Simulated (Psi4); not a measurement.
# MgHSCl (SMILES [SH][Mg][Cl]) at M06-L/cc-pVTZ

What is the vertical ionisation energy of MgHSCl at M06-L/cc-pVTZ? 

The calculation is run with Psi4 1.11.

1 further run of the same task is left out (set aside as unsound or not needed).

### 1 Starting point

The species is MgHSCl (4 atoms), meant as a singlet with charge 0. SMILES: `[SH][Mg][Cl]`. Geometry: relaxed at PBE0-D4/def2-TZVP.

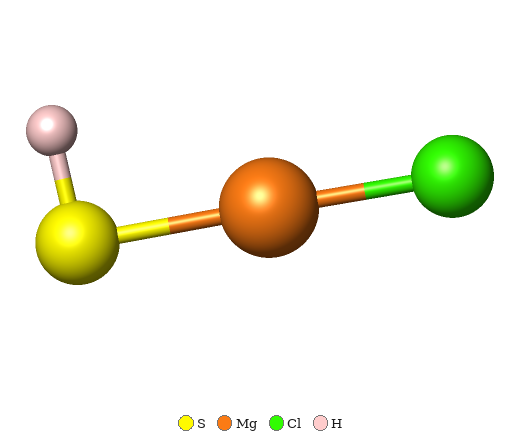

Viewed from a chosen angle; sulfur yellow, magnesium orange, chlorine green, hydrogen pink.

### 2 Energy and forces at M06-L/cc-pVTZ

File clhmgs.dat:

```
memory 1600 MB

molecule {
  S     -0.319800     1.572300    -0.514300
  Mg    -0.241400    -0.656200    -0.055400
  Cl    -0.189400    -2.791200     0.368500
  H      0.806300     1.814800     0.180700
  units angstrom
  symmetry c1
}

set globals {
  basis                cc-pVTZ
  puream               true
  e_convergence        1e-09
  d_convergence        1e-08
  scf_type             pk
  dft_radial_points    99
  dft_spherical_points 590
}

E, wfn = gradient('m06-l', return_wfn=True)
oeprop(wfn, 'WIBERG_LOWDIN_INDICES', 'LOWDIN_CHARGES', 'DIPOLE', title='M06-L')
```

Command:

```bash
psi4 -i clhmgs.dat -o clhmgs.out -n 1
```

clhmgs.out (excerpt; [...] marks lines left out):

```text
[...]
  Running in c1 symmetry.
[...]
  Nuclear repulsion =  137.084831854786188
[...]
  Multiplicity = 1
[...]
  Nalpha       = 23
  Nbeta        = 23
[...]
    Number of basis functions: 116
[...]
   @RKS iter   1: -1059.06837291750639   -3.20669e-01   4.75874e-03 ADIIS/DIIS
[...]
   @RKS iter  14: -1059.22354889798521   -4.54747e-13   1.64414e-09 DIIS
[...]
    Orbital Energies [Eh]
    ---------------------
    Doubly Occupied:
       1A   -101.152302     2A    -88.519284     3A    -46.612923
       4A     -9.371062     5A     -7.871274     6A     -7.074582
       7A     -7.072272     8A     -7.072235     9A     -5.782082
      10A     -5.776927    11A     -5.774205    12A     -3.130785
      13A     -1.833648    14A     -1.832727    15A     -1.825919
      16A     -0.746158    17A     -0.668459    18A     -0.370347
      19A     -0.324159    20A     -0.283613    21A     -0.283378
      22A     -0.271652    23A     -0.234057
[...]
  @RKS Final Energy: -1059.22354889798521
   => Energetics <=
    Nuclear Repulsion Energy =            137.0848318547861879
    One-Electron Energy =               -1740.1638132169150595
    Two-Electron Energy =                 614.7987249247532873
    DFT Exchange-Correlation Energy =     -70.9432924606095838
    Empirical Dispersion Energy =           0.0000000000000000
    VV10 Nonlocal Energy =                  0.0000000000000000
    Total Energy =                      -1059.2235488979852107
[...]
  -Total Gradient:
     Atom            X                  Y                   Z
    ------   -----------------  -----------------  -----------------
       1       -0.001267747359     0.000570345966    -0.000938897640
       2        0.000315747330     0.000176013764     0.000179222539
       3       -0.000101025901    -0.000376094460     0.000000339798
       4        0.001021003169     0.000023822925     0.000665988741
[...]
 Multipole Moments:
 ------------------------------------------------------------------------------------
     Multipole            Electronic (a.u.)      Nuclear  (a.u.)        Total (a.u.)
 ------------------------------------------------------------------------------------
 L = 1.  Multiply by 2.5417464519 to convert [e a0] to [Debye]
 Dipole X            :         -0.7274114            0.9322652            0.2048538
 Dipole Y            :         -4.0687958            4.3303694            0.2615736
 Dipole Z            :          0.2663562           -0.1790903            0.0872659
 Magnitude           :                                                    0.3435130
[...]
```

Wall time 85 s (1 thread of Intel Xeon 6975P-C (Granite Rapids), shared host); peak memory 1 GiB.

### 3 The doublet cation, same level

File job.dat:

```
memory 1600 mb

molecule mol {
  1 2
  S     -0.60433441     2.97121639    -0.97188615
  Mg    -0.45617989    -1.24003828    -0.10469083
  Cl    -0.35791413    -5.27460356     0.69636408
  H      1.52368617     3.42947497     0.34147351
  units bohr
  symmetry c1
  no_reorient
  no_com
}

set {
  basis                cc-pVTZ
  reference            uks
  puream               true
  e_convergence        1e-09
  d_convergence        1e-08
  scf_type             pk
  dft_radial_points    99
  dft_spherical_points 590
  maxiter              200
}

result, w = gradient('m06-l', return_wfn=True)
print_variables()
```

Command:

```bash
psi4 -i job.dat -o job.out -n 1
```

job.out (excerpt; [...] marks lines left out):

```text
[...]
  Running in c1 symmetry.
[...]
  Nuclear repulsion =  137.084831835941088
[...]
  Multiplicity = 2
[...]
  Nalpha       = 23
  Nbeta        = 22
[...]
    Number of basis functions: 116
[...]
   @UKS iter   1: -1058.78415563367957   -3.64512e-02   3.59596e-03 ADIIS/DIIS
[...]
   @UKS iter  27: -1058.87159050321452   -2.20552e-11   6.07542e-09 DIIS
[...]
   @S^2 Observed:                7.543232088E-01
[...]
  @UKS Final Energy: -1058.87159050321452
   => Energetics <=
    Nuclear Repulsion Energy =            137.0848318359410882
    One-Electron Energy =               -1729.4980120812633686
    Two-Electron Energy =                 604.2087931993464736
    DFT Exchange-Correlation Energy =     -70.6672034572385854
    Empirical Dispersion Energy =           0.0000000000000000
    VV10 Nonlocal Energy =                  0.0000000000000000
    Total Energy =                      -1058.8715905032145201
[...]
 Multipole Moments:
 ------------------------------------------------------------------------------------
     Multipole            Electronic (a.u.)      Nuclear  (a.u.)        Total (a.u.)
 ------------------------------------------------------------------------------------
 L = 1.  Multiply by 2.5417464519 to convert [e a0] to [Debye]
 Dipole X            :         19.5136451          -19.7043633           -0.1907182
 Dipole Y            :         54.3112224          -53.5797827            0.7314398
 Dipole Z            :          4.3363423           -4.6268055           -0.2904632
 Magnitude           :                                                    0.8097817
[...]
  -Total Gradient:
     Atom            X                  Y                   Z
    ------   -----------------  -----------------  -----------------
       1        0.002352688494    -0.023178647335     0.005781650601
       2        0.000600490090     0.025931698746    -0.004346399178
       3       -0.000182839516     0.000549874320    -0.000220534004
       4       -0.002765427339    -0.002929336812    -0.001280014061
[...]
```

Wall time 1.9 min (1 thread of Intel Xeon 6975P-C (Granite Rapids), shared host); peak memory 1 GiB.

### 4 Outcome

At M06-L/cc-pVTZ:

```
                                          quantity           value
                      singlet MgHSCl: total energy  -1059.22355 Eh
                     singlet MgHSCl: dipole moment          0.87 D
                       singlet MgHSCl: HOMO energy        -6.37 eV
                       singlet MgHSCl: LUMO energy        -1.26 eV
                     singlet MgHSCl: HOMO–LUMO gap         5.11 eV
          singlet MgHSCl: largest force on an atom      0.086 eV/Å
                      doublet cation: total energy  -1058.87159 Eh
doublet cation: HOMO energy (highest over α and β)       -12.51 eV
 doublet cation: LUMO energy (lowest over α and β)       -12.44 eV
                              doublet cation: ⟨S²⟩           0.754
          doublet cation: largest force on an atom      1.352 eV/Å
vertical ionisation energy (to the doublet cation)        9.577 eV
```

**Reading.** The vertical ionisation energy comes to 9.58 eV (924 kJ/mol). The negative HOMO energy of the first species, 6.37 eV, lies 3.21 eV below that difference.
